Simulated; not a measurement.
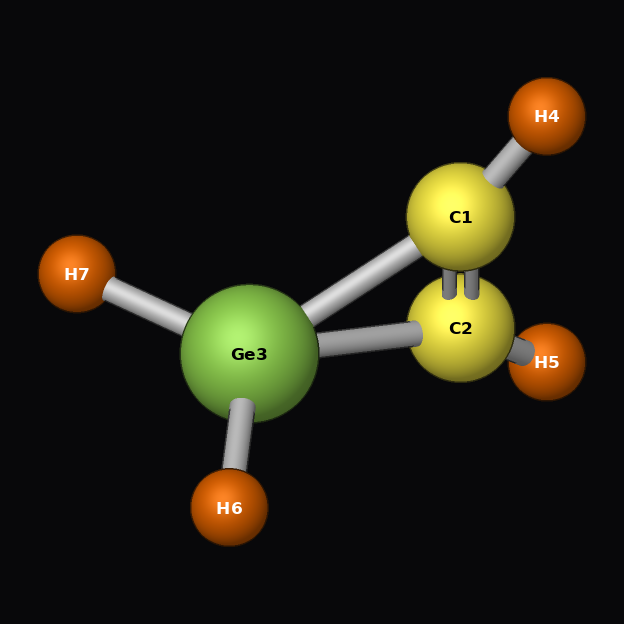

The questions are on Mulliken charges. The computed structure is the end point of a PBE0-D4/def2-TZVP optimisation. No frequency run is at hand to confirm it as a minimum. Method: RKS PBE0-D4/def2-TZVP.

### Which atom carries the highest charge (most positive or least negative)?

H4, H5 (0.14 e).

### And the lowest?

C1, C2 (−0.21 e).

Give the Mulliken charges atom by atom.

```
atom  value (e)
  C1      −0.21
  C2      −0.21
 Ge3       0.11
  H4       0.14
  H5       0.14
  H6       0.01
  H7       0.01
```

Mulliken values depend strongly on the basis set and can even reverse the polarity of a bond.

Time and hardware: the PBE0-D4/def2-TZVP run behind this (7 atoms in its input) needed 15 s on 2 threads of Arm Neoverse V1. The host was shared, and the program was a development build.
